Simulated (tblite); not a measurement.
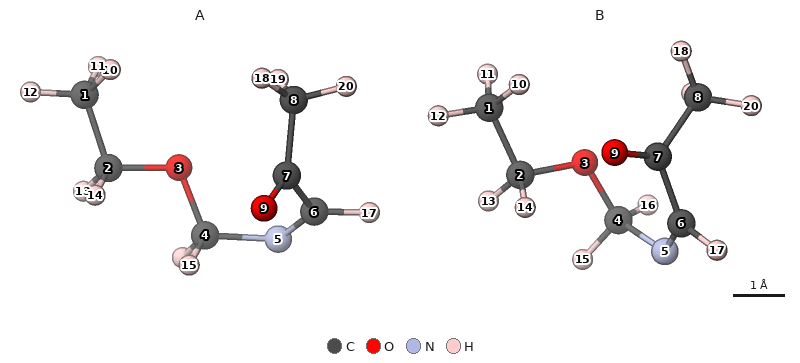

Two geometries of C₆H₁₁NO₂, drawn at one scale. One is the start of a relaxation, the other its converged end. The picture is a ball-and-stick view, seen at a tilt.

Theory: tblite 0.8.0, GFN2-xTB geometry optimisation, gas phase. 

Q: Which one is relaxed?

A: Structure B is the relaxed one. The largest move after the best rigid fit is that of H17, 1.87 Å. Largest moves by element: H 1.87 Å, O 1.48 Å, C 0.97 Å, N 0.63 Å. Among the contacts that change: O3–C4 1.444 → 1.403 Å, C4–N5 1.460 → 1.429 Å, N5–C6 1.286 → 1.256 Å, C1–H10 1.107 → 1.086 Å. Among the angles between lasting bonds that change: C4–N5–C6 116.9° → 121.1°, N5–C6–H17 120.9° → 116.8°, C2–O3–C4 111.1° → 114.9°. Among other motions, groups turn about O3–C4 by about 85°, C4–N5 by about 65°, C6–C7 by about 25°. The energy falls by 36.4 kJ/mol in 139 geometry steps.

The GFN2-xTB geometry optimisation behind this (20 atoms in its input) took 1.7 s (wall time) on one thread of Arm Neoverse N1, with a peak memory of 0.18 GiB. The host was shared with other jobs.
